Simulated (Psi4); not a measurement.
**Run report: CH₆GaN, property calculation**

- system: CH₆GaN, SMILES [CH3][GaH][NH2]
- method: PBE0/6-31G, RKS (Psi4 1.11)

The geometry comes from this level: PBE0-D4/def2-TZVP.

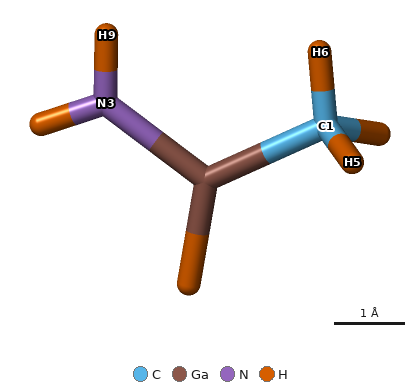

Fig. 1: The structure (stick view, seen at a tilt; atoms are numbered from 1 in the order of the input). Sticks mark near contacts. Bond lengths as drawn: C–Ga 1.96 Å, C–H 1.09 Å, Ga–H 1.57 Å, Ga–N 1.82 Å and H–N 1.01 Å.

**Input (input.dat)**
```
memory 1.6 GB

molecule mol {
  0 1
  C     -0.279100     0.944700    -1.124800
  Ga     0.513400    -0.531900    -0.104400
  N     -0.068200    -0.807600     1.596800
  H     -0.756000     0.568300    -2.033100
  H      0.493400     1.652200    -1.435600
  H     -1.026300     1.483500    -0.540100
  H      1.617900    -1.521300    -0.608700
  H      0.276500    -1.536600     2.197700
  H     -0.771600    -0.251300     2.052200
  symmetry c1
}

set globals {
  basis                6-31G
  puream               true
  scf_type             pk
  dft_radial_points    99
  dft_spherical_points 590
}

energy_value, wavefunction = energy('pbe0', return_wfn=True)
oeprop(wavefunction, 'DIPOLE', 'QUADRUPOLE', 'MULLIKEN_CHARGES', 'LOWDIN_CHARGES', title='PBE0')
print_variables()
```

Hardware: 1 thread of AMD EPYC (Zen 3), 176 GiB of memory available, shared host.

Launch command:
```bash
psi4 input.dat output.dat -n 1
```

**Log**
```
Psi4 1.11 release

   => Loading Basis Set <=

    Name: 6-31G
    Role: ORBITAL
    Keyword: BASIS

         ---------------------------------------------------------
                                   SCF
                              RKS Reference
                        1 Threads,   1525 MiB Core
         ---------------------------------------------------------

  ==> Geometry <==

    Molecular point group: c1
    Full point group: C1

    Geometry (in Angstrom), charge = 0, multiplicity = 1:

       Center              X                  Y                   Z               Mass
    ------------   -----------------  -----------------  -----------------  -----------------
         C           -0.585260901790     1.303560027710    -1.137636786754    12.000000000000
         GA           0.207239098210    -0.173039972290    -0.117236786754    68.925573500000
         N           -0.374360901790    -0.448739972290     1.583963213246    14.003074004430
         H           -1.062160901790     0.927160027710    -2.045936786754     1.007825032230
         H            0.187239098210     2.011060027710    -1.448436786754     1.007825032230
         H           -1.332460901790     1.842360027710    -0.552936786754     1.007825032230
         H            1.311739098210    -1.162439972290    -0.621536786754     1.007825032230
         H           -0.029660901790    -1.177739972290     2.184863213246     1.007825032230
         H           -1.077760901790     0.107560027710     2.039363213246     1.007825032230

  Running in c1 symmetry.

  Rotational constants: A =      0.57701  B =      0.18465  C =      0.14360 [cm^-1]
  Rotational constants: A =  17298.20868  B =   5535.57802  C =   4304.93918 [MHz]
  Nuclear repulsion =  188.630644528012226

  Charge       = 0
  Multiplicity = 1
  Electrons    = 50
  Nalpha       = 25
  Nbeta        = 25

  ==> Algorithm <==

  SCF Algorithm Type is PK.
  DIIS enabled.
  MOM disabled.
  Fractional occupation disabled.
  Guess Type is SAD.
  Energy threshold   = 1.00e-06
  Density threshold  = 1.00e-06
  Integral threshold = 1.00e-12

  ==> Primary Basis <==

  Basis Set: 6-31G
    Blend: 6-31G
    Number of shells: 33
    Number of basis functions: 57
    Number of Cartesian functions: 59
    Spherical Harmonics?: true
    Max angular momentum: 2

  ==> DFT Potential <==

   => LibXC <=

    Version 7.1.2

   => Composite Functional: PBE0 <=

    PBE0 Hyb-GGA Exchange-Correlation Functional

    Deriv               =              1
    GGA                 =           TRUE
    Meta                =          FALSE

    Exchange Hybrid     =           TRUE
    MP2 Hybrid          =          FALSE

   => Exchange Functionals <=

    0.7500   Perdew, Burke & Ernzerhof

   => Exact (HF) Exchange <=

    0.2500               HF

   => Correlation Functionals <=

    1.0000   Perdew, Burke & Ernzerhof

   => LibXC Density Thresholds  <==

    XC_HYB_GGA_XC_PBEH:  1.00E-15

   => Molecular Quadrature <=

    Radial Scheme          =       TREUTLER
    Pruning Scheme         =           NONE
    Nuclear Scheme         =       TREUTLER

    Blocking Scheme        =         OCTREE
    BS radius alpha        =              1
    Pruning alpha          =              1
    Radial Points          =             99
    Spherical Points       =            590
    Total Points           =         501244
    Total Blocks           =           3559
    Max Points             =            256
    Max Functions          =             56
    Weights Tolerance      =       1.00E-15

  ==> Integral Setup <==

  Using in-core PK algorithm.
   Calculation information:
      Number of atoms:                   9
      Number of AO shells:              33
      Number of primitives:             94
      Number of atomic orbitals:        59
      Number of basis functions:        57

      Integral cutoff                 1.00e-12
      Number of threads:                 1

  Performing in-core PK
  Using 2734062 doubles for integral storage.
  We computed 147368 shell quartets total.
  Whereas there are 157641 unique shell quartets.

  ==> DiskJK: Disk-Based J/K Matrices <==

    J tasked:                  Yes
    K tasked:                  Yes
    wK tasked:                  No
    Memory [MiB]:              523
    Schwarz Cutoff:          1E-12

  Cached 100.0% of DFT collocation blocks in 0.606 [GiB].

  Minimum eigenvalue in the overlap matrix is 1.7502628839E-02.
  Reciprocal condition number of the overlap matrix is 3.6680548277E-03.
    Using symmetric orthogonalization.

  ==> Pre-Iterations <==

  SCF Guess: Superposition of Atomic Densities via on-the-fly atomic UHF (no occupation information).

   -------------------------
    Irrep   Nso     Nmo
   -------------------------
     A         57      57
   -------------------------
    Total      57      57
   -------------------------

  ==> Iterations <==

                        Total Energy        Delta E     RMS |[F,P]|

   @RKS iter SAD: -2016.94206748926285   -2.01694e+03   0.00000e+00
   @RKS iter   1: -2018.72349450225215   -1.78143e+00   5.11999e-02 DIIS/ADIIS
   @RKS iter   2: -1972.65440395146925    4.60691e+01   1.48881e-01 ADIIS
   @RKS iter   3: -2019.34513181637067   -4.66907e+01   4.66827e-02 DIIS/ADIIS
   @RKS iter   4: -2020.58389779252116   -1.23877e+00   3.75637e-03 DIIS/ADIIS
   @RKS iter   5: -2020.57883369483716    5.06410e-03   4.53123e-03 DIIS/ADIIS
   @RKS iter   6: -2020.60758204147510   -2.87483e-02   4.54023e-04 DIIS/ADIIS
   @RKS iter   7: -2020.60781332498027   -2.31284e-04   1.51992e-04 DIIS/ADIIS
   @RKS iter   8: -2020.60784777580466   -3.44508e-05   1.66034e-05 DIIS
   @RKS iter   9: -2020.60784811553731   -3.39733e-07   1.27573e-06 DIIS
   @RKS iter  10: -2020.60784811870690   -3.16959e-09   2.49861e-07 DIIS
  Energy and wave function converged.

  ==> Post-Iterations <==

   Electrons on quadrature grid:
      Ntotal   =   49.9999998913 ; deviation = -1.087e-07

    Orbital Energies [Eh]
    ---------------------

    Doubly Occupied:

       1A   -372.815138     2A    -45.990898     3A    -40.708513
       4A    -40.705305     5A    -40.705080     6A    -14.360974
       7A    -10.203056     8A     -5.507015     9A     -3.779114
      10A     -3.771904    11A     -3.770815    12A     -0.852778
      13A     -0.788199    14A     -0.783306    15A     -0.782567
      16A     -0.781355    17A     -0.774052    18A     -0.692440
      19A     -0.483947    20A     -0.454107    21A     -0.404759
      22A     -0.401455    23A     -0.332542    24A     -0.288381
      25A     -0.254390

    Virtual:

      26A     -0.003055    27A      0.035982    28A      0.053125
      29A      0.095597    30A      0.140303    31A      0.140464
      32A      0.166901    33A      0.183113    34A      0.194962
      35A      0.217253    36A      0.239662    37A      0.298161
      38A      0.334664    39A      0.611878    40A      0.651106
      41A      0.691597    42A      0.774010    43A      0.873100
      44A      0.929875    45A      0.941525    46A      0.972246
      47A      0.984096    48A      0.989807    49A      1.050607
      50A      1.065898    51A      1.200376    52A      1.262042
      53A      2.508033    54A      2.530657    55A      2.564933
      56A      2.636904    57A      2.689224

    Final Occupation by Irrep:
              A
    DOCC [    25 ]
    NA   [    25 ]
    NB   [    25 ]

  @RKS Final Energy: -2020.60784811870690

   => Energetics <=

    Nuclear Repulsion Energy =            188.6306445280122261
    One-Electron Energy =               -3190.3260930244869087
    Two-Electron Energy =                1048.5853099427565667
    DFT Exchange-Correlation Energy =     -67.4977095649889662
    Empirical Dispersion Energy =           0.0000000000000000
    VV10 Nonlocal Energy =                  0.0000000000000000
    Total Energy =                      -2020.6078481187068974

Computation Completed

Properties will be evaluated at   0.000000,   0.000000,   0.000000 [a0]

Properties computed using the SCF density matrix

 Multipole Moments:

 ------------------------------------------------------------------------------------
     Multipole            Electronic (a.u.)      Nuclear  (a.u.)        Total (a.u.)
 ------------------------------------------------------------------------------------

 L = 1.  Multiply by 2.5417464519 to convert [e a0] to [Debye]
 Dipole X            :          2.9892245           -3.2328397           -0.2436152
 Dipole Y            :         -3.3883905            3.5222631            0.1338727
 Dipole Z            :         -0.0812963            0.3457455            0.2644493
 Magnitude           :                                                    0.3836713

 ------------------------------------------------------------------------------------

	total time  =         18 seconds =       0.30 minutes

Properties will be evaluated at   0.000000,   0.000000,   0.000000 [a0]

Properties computed using the PBE0 density matrix

 Multipole Moments:

 ------------------------------------------------------------------------------------
     Multipole            Electronic (a.u.)      Nuclear  (a.u.)        Total (a.u.)
 ------------------------------------------------------------------------------------

 L = 1.  Multiply by 2.5417464519 to convert [e a0] to [Debye]
 Dipole X            :          2.9892245           -3.2328397           -0.2436152
 Dipole Y            :         -3.3883905            3.5222631            0.1338727
 Dipole Z            :         -0.0812963            0.3457455            0.2644493
 Magnitude           :                                                    0.3836713

 L = 2.  Multiply by 1.3450342976 to convert [e a0^2] to [Debye ang]
 Quadrupole XX       :        -59.1740781           36.3870008          -22.7870772
 Quadrupole XY       :         33.1920143          -32.7902578            0.4017565
 Quadrupole XZ       :          4.4828593           -4.8154990           -0.3326397
 Quadrupole YY       :       -106.9432677           84.2114192          -22.7318484
 Quadrupole YZ       :         73.3446549          -73.9365921           -0.5919372
 Quadrupole ZZ       :       -169.6128425          148.7793544          -20.8334880
 Traceless XX        :         52.7359847          -53.4055907           -0.6696060
 Traceless YY        :          4.9667951           -5.5811723           -0.6143772
 Traceless ZZ        :        -57.7027797           58.9867629            1.2839832

 ------------------------------------------------------------------------------------
  Mulliken Charges: (a.u.)
   Center  Symbol    Alpha    Beta     Spin     Total
       1     C     3.39058  3.39058  0.00000 -0.78117
       2    GA    15.18618 15.18618  0.00000  0.62763
       3     N     3.98110  3.98110  0.00000 -0.96220
       4     H     0.40603  0.40603  0.00000  0.18793
       5     H     0.40603  0.40603  0.00000  0.18795
       6     H     0.40889  0.40889  0.00000  0.18222
       7     H     0.54524  0.54524  0.00000 -0.09048
       8     H     0.33685  0.33685  0.00000  0.32630
       9     H     0.33910  0.33910  0.00000  0.32180

   Total alpha = 25.00000, Total beta = 25.00000, Total charge = -0.00000

  Lowdin Charges: (a.u.)
   Center  Symbol    Alpha    Beta     Spin     Total
       1     C     3.32974  3.32974  0.00000 -0.65948
       2    GA    15.21271 15.21271  0.00000  0.57457
       3     N     3.85873  3.85873  0.00000 -0.71747
       4     H     0.42688  0.42688  0.00000  0.14623
       5     H     0.42689  0.42689  0.00000  0.14622
       6     H     0.42957  0.42957  0.00000  0.14087
       7     H     0.54869  0.54869  0.00000 -0.09737
       8     H     0.38256  0.38256  0.00000  0.23488
       9     H     0.38422  0.38422  0.00000  0.23155

  Total alpha = 25.00000, Total beta = 25.00000, Total charge =  0.00000

  Variable Map:
  ----------------------------------------------------------------------------
  "CURRENT ENERGY"              =>   -2020.607848118707
  "CURRENT REFERENCE ENERGY"    =>   -2020.607848118707
  "DD SOLVATION ENERGY"         =>       0.000000000000
  "DFT FUNCTIONAL TOTAL ENERGY" =>   -2020.607848118707
  "DFT TOTAL ENERGY"            =>   -2020.607848118707
  "DFT VV10 ENERGY"             =>       0.000000000000
  "DFT XC ENERGY"               =>     -67.497709564989
  "GRID ELECTRONS ALPHA"        =>      24.999999945657
  "GRID ELECTRONS BETA"         =>      24.999999945657
  "GRID ELECTRONS TOTAL"        =>      49.999999891313
  "NUCLEAR REPULSION ENERGY"    =>     188.630644528012
  "ONE-ELECTRON ENERGY"         =>   -3190.326093024487
  "PCM POLARIZATION ENERGY"     =>       0.000000000000
  "PE ENERGY"                   =>       0.000000000000
  "SCF ITERATION ENERGY"        =>   -2020.607848118707
  "SCF ITERATIONS"              =>      10.000000000000
  "SCF TOTAL ENERGY"            =>   -2020.607848118707
  "TWO-ELECTRON ENERGY"         =>    1048.585309942757
  "XC GRID RADIAL POINTS"       =>      99.000000000000
  "XC GRID SPHERICAL POINTS"    =>     590.000000000000
  "XC GRID TOTAL POINTS"        =>  501244.000000000000

  Array Variable Map:
  ----------------------------------------------------------------------------
  "CURRENT DIPOLE"              =>      -0.243615176014 ... 0.264449267675 1 by 3
  "PBE0 DIPOLE"                 =>      -0.243615176014 ... 0.264449267675 1 by 3
  "PBE0 QUADRUPOLE"             =>     -22.787077242592 ... -20.833488019933 1 by 6
  "SCF DIPOLE"                  =>      -0.243615176014 ... 0.264449267675 1 by 3
  "SCF TOTAL ENERGIES"          =>   -2016.942067489263 ... -2020.607848118707 1 by 11

    Psi4 run time: 0:00:17.91
```

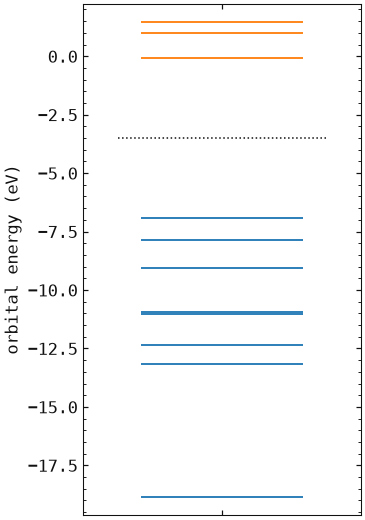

Fig. 2: Orbital energies near the frontier; the dotted line parts filled from empty levels, and levels within 0.02 eV of each other stand side by side. Highest filled −6.92 eV, lowest empty −0.08 eV, 6.84 eV apart.

**Results in brief**

```json
{"quantity": "outcome", "value": "converged"}
{"quantity": "total energy", "value": "−2020.607848 hartree"}
{"quantity": "basis functions", "value": "57"}
{"quantity": "HOMO", "value": "−6.92 eV"}
{"quantity": "LUMO", "value": "−0.08 eV"}
{"quantity": "dipole moment", "value": "0.98 D"}
{"quantity": "wall time", "value": "20 s"}
{"quantity": "peak memory", "value": "0.9 GiB"}
```
